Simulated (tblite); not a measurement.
# Geometry relaxation of C₃H₁₂B₂N₂ (part 2 of 3)

Continued. System: C₃H₁₂B₂N₂, SMILES [BH2-]1[NH2+][BH-](C2CC2)[NH2+]1. Method: GFN2-xTB geometry optimisation, gas phase (tblite 0.8.0). It belongs to a series of runs on one base structure; here: constitutional isomer.

Geometry of the input (Å):
```
B  2.2503  -0.2628  0.0660
N  1.3447  0.0335  -1.1608
B  0.2361  -0.4819  -0.2255
C  -0.8705  0.6856  0.0693
C  -2.2233  0.1776  0.5707
C  -2.0750  0.6992  -0.8588
N  1.1208  -0.7540  0.9893
H  2.7577  0.7422  0.4915
H  3.0444  -1.1247  -0.1624
H  1.5357  -0.6151  -1.9487
H  1.2918  1.0463  -1.3809
H  -0.2657  -1.4908  -0.6495
H  -0.5718  1.6720  0.4843
H  -2.3510  -0.9233  0.6224
H  -2.7585  0.8872  1.2436
H  -2.1160  -0.0935  -1.6200
H  -2.5125  1.7090  -1.0106
H  1.1996  -1.7809  1.2150
H  0.9533  -0.1162  1.8109
```

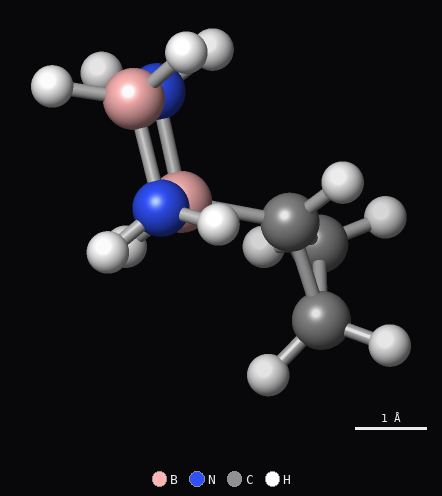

The geometry at step 20 of the log (ball-and-stick view, seen at a tilt).

Trajectory as extended XYZ, continued
```
19
Properties=species:S:1:pos:R:3:forces:R:3 step=13 energy=-568.71829
B     2.3482   -0.2519    0.0807    0.1270   0.0300   0.0240
N     1.3744    0.0217   -1.1426    0.0300   0.0210  -0.0170
B     0.1766   -0.5013   -0.2416   -0.0100  -0.0940  -0.0320
C    -0.9126    0.6285    0.0572    0.0390  -0.0380  -0.0240
C    -2.2684    0.2102    0.5573    0.0290   0.0040   0.0430
C    -2.1201    0.7213   -0.8364    0.0490   0.0340  -0.0230
N     1.1476   -0.7584    0.9873    0.0300  -0.0060   0.0660
H     2.8451    0.7421    0.4973   -0.0620   0.0570   0.0160
H     3.1345   -1.1088   -0.1497   -0.0310  -0.0840  -0.0330
H     1.5600   -0.5268   -1.9731   -0.0070   0.0510   0.0460
H     1.2955    0.9927   -1.4167    0.0120  -0.0130  -0.0010
H    -0.2810   -1.5113   -0.6599    0.0070  -0.0980  -0.0370
H    -0.5481    1.5770    0.4425   -0.0390   0.0390   0.0160
H    -2.4321   -0.8451    0.7017   -0.0690  -0.0810  -0.0360
H    -2.7839    0.8215    1.2807   -0.0220   0.1000   0.0310
H    -2.1798    0.0173   -1.6501   -0.0760  -0.0770  -0.0360
H    -2.5321    1.6879   -1.0802   -0.0180   0.0850   0.0380
H     1.2130   -1.7222    1.2921   -0.0030   0.0850  -0.0160
H     0.9535   -0.1851    1.7991    0.0150  -0.0170  -0.0250
19
Properties=species:S:1:pos:R:3:forces:R:3 step=14 energy=-568.72124
B     2.3512   -0.2521    0.0813    0.1440   0.0340   0.0210
N     1.3746    0.0202   -1.1396    0.0730   0.0370  -0.0310
B     0.1777   -0.5063   -0.2431   -0.0410  -0.0650  -0.0290
C    -0.9142    0.6222    0.0545    0.0060  -0.0150  -0.0100
C    -2.2719    0.2110    0.5579    0.0190   0.0060   0.0170
C    -2.1227    0.7229   -0.8371    0.0150   0.0130  -0.0030
N     1.1485   -0.7577    0.9842    0.0690  -0.0040   0.0870
H     2.8512    0.7411    0.4974   -0.0790   0.0610   0.0170
H     3.1413   -1.1071   -0.1484   -0.0600  -0.0830  -0.0350
H     1.5658   -0.5242   -1.9700   -0.0090   0.0190  -0.0030
H     1.2963    0.9910   -1.4112    0.0010   0.0290  -0.0140
H    -0.2766   -1.5163   -0.6613   -0.0040  -0.1230  -0.0460
H    -0.5494    1.5709    0.4400   -0.0270   0.0300   0.0150
H    -2.4453   -0.8444    0.7005   -0.0520  -0.0310  -0.0320
H    -2.7845    0.8285    1.2805    0.0100   0.0560   0.0090
H    -2.1931    0.0182   -1.6509   -0.0600  -0.0420  -0.0120
H    -2.5332    1.6928   -1.0756    0.0110   0.0450   0.0290
H     1.2191   -1.7184    1.2926   -0.0110   0.0170   0.0020
H     0.9553   -0.1832    1.7938   -0.0030   0.0160   0.0200
19
Properties=species:S:1:pos:R:3:forces:R:3 step=15 energy=-568.72376
B     2.3559   -0.2517    0.0820    0.0990   0.0250   0.0110
N     1.3761    0.0197   -1.1372    0.0860   0.0340  -0.0260
B     0.1783   -0.5116   -0.2448   -0.0340  -0.0260  -0.0170
C    -0.9152    0.6169    0.0522   -0.0160   0.0020   0.0030
C    -2.2743    0.2117    0.5588   -0.0060   0.0050  -0.0100
C    -2.1244    0.7243   -0.8378   -0.0270  -0.0090   0.0110
N     1.1506   -0.7568    0.9826    0.0820   0.0040   0.0640
H     2.8546    0.7417    0.4979   -0.0710   0.0630   0.0190
H     3.1457   -1.1076   -0.1481   -0.0680  -0.0720  -0.0310
H     1.5703   -0.5216   -1.9676   -0.0030  -0.0080  -0.0450
H     1.2969    0.9902   -1.4071   -0.0080   0.0580  -0.0210
H    -0.2730   -1.5228   -0.6633    0.0000  -0.1160  -0.0430
H    -0.5511    1.5666    0.4383   -0.0150   0.0040   0.0060
H    -2.4570   -0.8442    0.6987   -0.0320   0.0340  -0.0260
H    -2.7846    0.8353    1.2804    0.0440   0.0040  -0.0180
H    -2.2050    0.0180   -1.6515   -0.0430   0.0060   0.0230
H    -2.5339    1.6976   -1.0711    0.0400  -0.0050   0.0200
H     1.2238   -1.7151    1.2931   -0.0110  -0.0450   0.0240
H     0.9567   -0.1813    1.7901   -0.0170   0.0420   0.0540
19
Properties=species:S:1:pos:R:3:forces:R:3 step=16 energy=-568.72601
B     2.3617   -0.2509    0.0829    0.0190   0.0090  -0.0010
N     1.3789    0.0198   -1.1355    0.0650   0.0260  -0.0130
B     0.1785   -0.5169   -0.2466    0.0030   0.0050  -0.0010
C    -0.9162    0.6123    0.0502   -0.0280   0.0030   0.0070
C    -2.2764    0.2124    0.5595   -0.0240   0.0050  -0.0340
C    -2.1263    0.7253   -0.8383   -0.0520  -0.0260   0.0250
N     1.1538   -0.7558    0.9824    0.0610   0.0110   0.0260
H     2.8559    0.7438    0.4989   -0.0480   0.0600   0.0200
H     3.1480   -1.1097   -0.1486   -0.0610  -0.0520  -0.0230
H     1.5739   -0.5195   -1.9664    0.0040  -0.0190  -0.0680
H     1.2973    0.9906   -1.4040   -0.0100   0.0590  -0.0200
H    -0.2699   -1.5307   -0.6659    0.0190  -0.0770  -0.0250
H    -0.5529    1.5631    0.4369   -0.0030  -0.0250  -0.0050
H    -2.4676   -0.8436    0.6965   -0.0150   0.0780  -0.0160
H    -2.7840    0.8413    1.2800    0.0630  -0.0340  -0.0310
H    -2.2161    0.0179   -1.6515   -0.0260   0.0440   0.0470
H    -2.5337    1.7018   -1.0668    0.0580  -0.0380   0.0080
H     1.2276   -1.7129    1.2940   -0.0060  -0.0750   0.0410
H     0.9576   -0.1790    1.7880   -0.0200   0.0470   0.0640
19
Properties=species:S:1:pos:R:3:forces:R:3 step=17 energy=-568.72783
B     2.3669   -0.2500    0.0836   -0.0520  -0.0020  -0.0080
N     1.3825    0.0206   -1.1347    0.0230   0.0090  -0.0090
B     0.1787   -0.5212   -0.2482    0.0450   0.0190   0.0100
C    -0.9174    0.6085    0.0487   -0.0180  -0.0100   0.0020
C    -2.2784    0.2132    0.5594   -0.0300   0.0030  -0.0340
C    -2.1287    0.7258   -0.8382   -0.0510  -0.0250   0.0220
N     1.1576   -0.7550    0.9832    0.0180   0.0060  -0.0030
H     2.8560    0.7468    0.5000   -0.0230   0.0450   0.0160
H     3.1486   -1.1126   -0.1496   -0.0470  -0.0270  -0.0140
H     1.5769   -0.5178   -1.9666    0.0090  -0.0090  -0.0620
H     1.2975    0.9918   -1.4020   -0.0070   0.0400  -0.0160
H    -0.2670   -1.5387   -0.6685    0.0440  -0.0200  -0.0010
H    -0.5545    1.5599    0.4358    0.0050  -0.0440  -0.0120
H    -2.4766   -0.8419    0.6945   -0.0060   0.0790  -0.0060
H    -2.7823    0.8456    1.2793    0.0610  -0.0440  -0.0210
H    -2.2256    0.0185   -1.6508   -0.0150   0.0530   0.0470
H    -2.5324    1.7045   -1.0633    0.0580  -0.0410  -0.0060
H     1.2304   -1.7122    1.2955   -0.0010  -0.0610   0.0460
H     0.9580   -0.1765    1.7874   -0.0120   0.0300   0.0480
19
Properties=species:S:1:pos:R:3:forces:R:3 step=18 energy=-568.72902
B     2.3698   -0.2494    0.0840   -0.0770  -0.0040  -0.0080
N     1.3853    0.0213   -1.1348   -0.0150   0.0020  -0.0120
B     0.1794   -0.5237   -0.2491    0.0610   0.0140   0.0120
C    -0.9186    0.6056    0.0477   -0.0020  -0.0270  -0.0080
C    -2.2804    0.2138    0.5586   -0.0170   0.0020  -0.0190
C    -2.1313    0.7258   -0.8376   -0.0230  -0.0110   0.0120
N     1.1603   -0.7547    0.9843   -0.0200  -0.0020  -0.0070
H     2.8557    0.7494    0.5010   -0.0120   0.0220   0.0080
H     3.1482   -1.1149   -0.1504   -0.0390  -0.0050  -0.0050
H     1.5791   -0.5168   -1.9677    0.0080   0.0090  -0.0410
H     1.2976    0.9932   -1.4009   -0.0010   0.0110  -0.0110
H    -0.2641   -1.5442   -0.6702    0.0630   0.0240   0.0170
H    -0.5554    1.5569    0.4348    0.0100  -0.0460  -0.0140
H    -2.4827   -0.8393    0.6932   -0.0070   0.0400   0.0030
H    -2.7801    0.8477    1.2786    0.0410  -0.0260   0.0070
H    -2.2323    0.0198   -1.6497   -0.0120   0.0330   0.0220
H    -2.5305    1.7057   -1.0612    0.0430  -0.0150  -0.0170
H     1.2323   -1.7126    1.2973    0.0010  -0.0230   0.0410
H     0.9581   -0.1744    1.7876   -0.0020   0.0030   0.0210
19
Properties=species:S:1:pos:R:3:forces:R:3 step=19 energy=-568.72976
B     2.3703   -0.2490    0.0841   -0.0640   0.0010  -0.0030
N     1.3868    0.0217   -1.1352   -0.0320  -0.0020  -0.0180
B     0.1808   -0.5251   -0.2495    0.0470   0.0040   0.0070
C    -0.9195    0.6031    0.0468    0.0120  -0.0340  -0.0140
C    -2.2820    0.2143    0.5578    0.0010  -0.0010   0.0030
C    -2.1334    0.7256   -0.8369    0.0070   0.0040  -0.0030
N     1.1616   -0.7547    0.9851   -0.0370  -0.0100   0.0020
H     2.8555    0.7512    0.5017   -0.0140  -0.0020  -0.0010
H     3.1474   -1.1162   -0.1509   -0.0380   0.0100   0.0000
H     1.5808   -0.5159   -1.9691    0.0050   0.0250  -0.0190
H     1.2976    0.9943   -1.4002    0.0020  -0.0050  -0.0090
H    -0.2611   -1.5472   -0.6710    0.0690   0.0390   0.0230
H    -0.5557    1.5540    0.4338    0.0120  -0.0380  -0.0110
H    -2.4870   -0.8370    0.6925   -0.0120  -0.0040   0.0070
H    -2.7781    0.8486    1.2783    0.0210  -0.0020   0.0330
H    -2.2370    0.0214   -1.6487   -0.0120   0.0050  -0.0050
H    -2.5286    1.7063   -1.0602    0.0280   0.0140  -0.0230
H     1.2337   -1.7131    1.2992   -0.0010   0.0120   0.0310
H     0.9582   -0.1731    1.7879    0.0040  -0.0150   0.0010
19
Properties=species:S:1:pos:R:3:forces:R:3 step=20 energy=-568.73048
B     2.3697   -0.2486    0.0842   -0.0340   0.0060   0.0020
N     1.3876    0.0221   -1.1359   -0.0340   0.0010  -0.0190
B     0.1828   -0.5264   -0.2498    0.0150  -0.0050   0.0000
C    -0.9202    0.5999    0.0456    0.0180  -0.0320  -0.0160
C    -2.2836    0.2148    0.5571    0.0190  -0.0030   0.0220
C    -2.1353    0.7256   -0.8364    0.0330   0.0150  -0.0150
N     1.1622   -0.7549    0.9858   -0.0380  -0.0110   0.0150
H     2.8553    0.7526    0.5023   -0.0210  -0.0240  -0.0110
H     3.1462   -1.1169   -0.1512   -0.0380   0.0220   0.0040
H     1.5826   -0.5146   -1.9707    0.0000   0.0330  -0.0020
H     1.2976    0.9951   -1.3996    0.0020  -0.0150  -0.0080
H    -0.2567   -1.5493   -0.6712    0.0660   0.0340   0.0200
H    -0.5557    1.5502    0.4326    0.0160  -0.0260  -0.0070
H    -2.4917   -0.8348    0.6920   -0.0160  -0.0400   0.0090
H    -2.7757    0.8495    1.2787    0.0070   0.0160   0.0510
H    -2.2419    0.0230   -1.6479   -0.0130  -0.0200  -0.0280
H    -2.5263    1.7072   -1.0596    0.0160   0.0380  -0.0250
H     1.2351   -1.7132    1.3016   -0.0040   0.0350   0.0210
H     0.9583   -0.1721    1.7880    0.0060  -0.0240  -0.0110
19
Properties=species:S:1:pos:R:3:forces:R:3 step=21 energy=-568.73136
B     2.3682   -0.2480    0.0843    0.0030   0.0090   0.0050
N     1.3880    0.0225   -1.1369   -0.0240   0.0050  -0.0150
B     0.1857   -0.5282   -0.2501   -0.0280  -0.0100  -0.0070
C    -0.9208    0.5953    0.0438    0.0160  -0.0190  -0.0120
C    -2.2853    0.2153    0.5567    0.0310  -0.0070   0.0350
C    -2.1371    0.7258   -0.8361    0.0490   0.0210  -0.0240
N     1.1623   -0.7552    0.9867   -0.0260  -0.0080   0.0230
H     2.8545    0.7539    0.5028   -0.0280  -0.0440  -0.0190
H     3.1438   -1.1175   -0.1516   -0.0350   0.0320   0.0080
H     1.5850   -0.5122   -1.9729   -0.0060   0.0360   0.0130
H     1.2977    0.9959   -1.3989   -0.0020  -0.0140  -0.0070
H    -0.2498   -1.5515   -0.6712    0.0510   0.0100   0.0090
H    -0.5554    1.5448    0.4308    0.0220  -0.0110  -0.0020
H    -2.4981   -0.8328    0.6914   -0.0170  -0.0620   0.0090
H    -2.7725    0.8511    1.2802    0.0000   0.0260   0.0560
H    -2.2487    0.0246   -1.6474   -0.0110  -0.0380  -0.0420
H    -2.5229    1.7091   -1.0592    0.0100   0.0490  -0.0240
H     1.2370   -1.7128    1.3052   -0.0080   0.0480   0.0090
H     0.9586   -0.1711    1.7881    0.0010  -0.0220  -0.0140
19
Properties=species:S:1:pos:R:3:forces:R:3 step=22 energy=-568.73223
B     2.3665   -0.2472    0.0845    0.0230   0.0060   0.0030
N     1.3880    0.0231   -1.1380   -0.0100   0.0120  -0.0020
B     0.1885   -0.5302   -0.2506   -0.0600  -0.0090  -0.0120
C    -0.9210    0.5901    0.0418    0.0060  -0.0010  -0.0020
C    -2.2864    0.2157    0.5569    0.0300  -0.0080   0.0300
C    -2.1381    0.7264   -0.8363    0.0430   0.0150  -0.0210
N     1.1619   -0.7554    0.9877   -0.0080   0.0050   0.0200
H     2.8529    0.7549    0.5031   -0.0270  -0.0510  -0.0210
H     3.1403   -1.1178   -0.1520   -0.0220   0.0330   0.0100
H     1.5873   -0.5090   -1.9752   -0.0100   0.0280   0.0190
H     1.2977    0.9967   -1.3986   -0.0080  -0.0050  -0.0040
H    -0.2414   -1.5539   -0.6711    0.0270  -0.0270  -0.0070
H    -0.5547    1.5389    0.4290    0.0300   0.0020   0.0020
H    -2.5051   -0.8316    0.6909   -0.0110  -0.0540   0.0070
H    -2.7689    0.8532    1.2827    0.0050   0.0180   0.0440
H    -2.2560    0.0257   -1.6474   -0.0040  -0.0350  -0.0370
H    -2.5189    1.7120   -1.0593    0.0120   0.0390  -0.0180
H     1.2386   -1.7118    1.3093   -0.0100   0.0410  -0.0010
H     0.9589   -0.1704    1.7883   -0.0070  -0.0090  -0.0090
19
Properties=species:S:1:pos:R:3:forces:R:3 step=23 energy=-568.73282
B     2.3652   -0.2467    0.0846    0.0150   0.0000  -0.0010
N     1.3877    0.0237   -1.1387   -0.0030   0.0120   0.0110
B     0.1897   -0.5317   -0.2510   -0.0570  -0.0080  -0.0110
C    -0.9209    0.5867    0.0404   -0.0020   0.0120   0.0060
C    -2.2865    0.2157    0.5576    0.0150  -0.0060   0.0130
C    -2.1378    0.7269   -0.8368    0.0190   0.0040  -0.0110
N     1.1615   -0.7552    0.9885    0.0020   0.0150   0.0060
H     2.8508    0.7549    0.5030   -0.0150  -0.0380  -0.0150
H     3.1370   -1.1178   -0.1523   -0.0030   0.0230   0.0080
H     1.5885   -0.5062   -1.9766   -0.0110   0.0160   0.0180
H     1.2975    0.9973   -1.3987   -0.0140   0.0080   0.0000
H    -0.2350   -1.5560   -0.6712    0.0060  -0.0510  -0.0190
H    -0.5537    1.5351    0.4278    0.0330   0.0070   0.0040
H    -2.5095   -0.8318    0.6905   -0.0010  -0.0230   0.0030
H    -2.7660    0.8547    1.2853    0.0170   0.0000   0.0210
H    -2.2607    0.0257   -1.6479    0.0040  -0.0170  -0.0170
H    -2.5157    1.7144   -1.0598    0.0190   0.0140  -0.0110
H     1.2393   -1.7105    1.3122   -0.0100   0.0230  -0.0060
H     0.9589   -0.1701    1.7886   -0.0160   0.0080   0.0010
19
Properties=species:S:1:pos:R:3:forces:R:3 step=24 energy=-568.73315
B     2.3644   -0.2464    0.0846   -0.0040  -0.0050  -0.0050
N     1.3873    0.0243   -1.1388   -0.0050   0.0110   0.0170
B     0.1893   -0.5323   -0.2513   -0.0320  -0.0100  -0.0080
C    -0.9206    0.5856    0.0400   -0.0040   0.0130   0.0080
C    -2.2859    0.2155    0.5582    0.0010  -0.0020  -0.0050
C    -2.1370    0.7272   -0.8373   -0.0030  -0.0050   0.0020
N     1.1610   -0.7549    0.9890   -0.0010   0.0200  -0.0070
H     2.8491    0.7543    0.5027   -0.0010  -0.0160  -0.0060
H     3.1349   -1.1174   -0.1524    0.0130   0.0100   0.0050
H     1.5885   -0.5046   -1.9770   -0.0090   0.0060   0.0120
H     1.2971    0.9977   -1.3990   -0.0170   0.0140   0.0050
H    -0.2318   -1.5577   -0.6714   -0.0040  -0.0530  -0.0210
H    -0.5525    1.5337    0.4275    0.0310   0.0050   0.0030
H    -2.5110   -0.8325    0.6905    0.0070   0.0040   0.0010
H    -2.7643    0.8552    1.2870    0.0230  -0.0130   0.0040
H    -2.2622    0.0253   -1.6484    0.0100   0.0010   0.0020
H    -2.5136    1.7158   -1.0605    0.0230  -0.0050  -0.0060
H     1.2391   -1.7094    1.3134   -0.0080   0.0080  -0.0060
H     0.9585   -0.1699    1.7890   -0.0190   0.0190   0.0050
19
Properties=species:S:1:pos:R:3:forces:R:3 step=25 energy=-568.73341
B     2.3638   -0.2464    0.0845   -0.0200  -0.0070  -0.0050
N     1.3867    0.0250   -1.1387   -0.0120   0.0060   0.0140
B     0.1883   -0.5329   -0.2517   -0.0030  -0.0150  -0.0050
C    -0.9205    0.5854    0.0400   -0.0010   0.0060   0.0050
C    -2.2854    0.2153    0.5586   -0.0090   0.0010  -0.0130
C    -2.1363    0.7273   -0.8376   -0.0150  -0.0090   0.0090
N     1.1606   -0.7542    0.9893   -0.0090   0.0160  -0.0130
H     2.8478    0.7534    0.5022    0.0110   0.0040   0.0020
H     3.1338   -1.1169   -0.1523    0.0210  -0.0020   0.0010
H     1.5882   -0.5036   -1.9769   -0.0080   0.0010   0.0070
H     1.2965    0.9982   -1.3993   -0.0180   0.0150   0.0090
H    -0.2302   -1.5597   -0.6720   -0.0090  -0.0410  -0.0170
H    -0.5510    1.5332    0.4274    0.0260   0.0000   0.0000
H    -2.5113   -0.8330    0.6905    0.0130   0.0210  -0.0020
H    -2.7628    0.8551    1.2883    0.0230  -0.0180  -0.0050
H    -2.2624    0.0248   -1.6488    0.0140   0.0130   0.0150
H    -2.5120    1.7164   -1.0612    0.0220  -0.0160  -0.0020
H     1.2386   -1.7086    1.3140   -0.0070   0.0000  -0.0050
H     0.9578   -0.1696    1.7894   -0.0190   0.0230   0.0030
19
Properties=species:S:1:pos:R:3:forces:R:3 step=26 energy=-568.73366
B     2.3629   -0.2464    0.0844   -0.0240  -0.0040  -0.0030
N     1.3860    0.0257   -1.1383   -0.0180   0.0020   0.0070
B     0.1871   -0.5338   -0.2522    0.0210  -0.0190  -0.0020
C    -0.9204    0.5850    0.0399    0.0030  -0.0060  -0.0010
C    -2.2851    0.2152    0.5587   -0.0110   0.0050  -0.0150
C    -2.1360    0.7272   -0.8377   -0.0170  -0.0070   0.0130
N     1.1599   -0.7534    0.9894   -0.0170   0.0080  -0.0120
H     2.8470    0.7526    0.5019    0.0190   0.0210   0.0090
H     3.1332   -1.1164   -0.1521    0.0220  -0.0110  -0.0020
H     1.5877   -0.5024   -1.9766   -0.0070  -0.0030   0.0020
H     1.2955    0.9990   -1.3992   -0.0190   0.0110   0.0140
H    -0.2285   -1.5625   -0.6729   -0.0100  -0.0200  -0.0090
H    -0.5490    1.5325    0.4273    0.0160  -0.0090  -0.0030
H    -2.5117   -0.8332    0.6905    0.0160   0.0270  -0.0030
H    -2.7609    0.8548    1.2895    0.0170  -0.0150  -0.0080
H    -2.2626    0.0247   -1.6490    0.0160   0.0170   0.0210
H    -2.5099    1.7169   -1.0619    0.0150  -0.0160   0.0000
H     1.2381   -1.7076    1.3144   -0.0060  -0.0030  -0.0030
H     0.9568   -0.1688    1.7896   -0.0180   0.0210  -0.0040
```

The GFN2-xTB geometry optimisation behind this (19 atoms in its input) took 0.17 s of wall time on one thread of Arm Neoverse V2, with a peak memory of 0.18 GiB. The host was shared with other jobs.
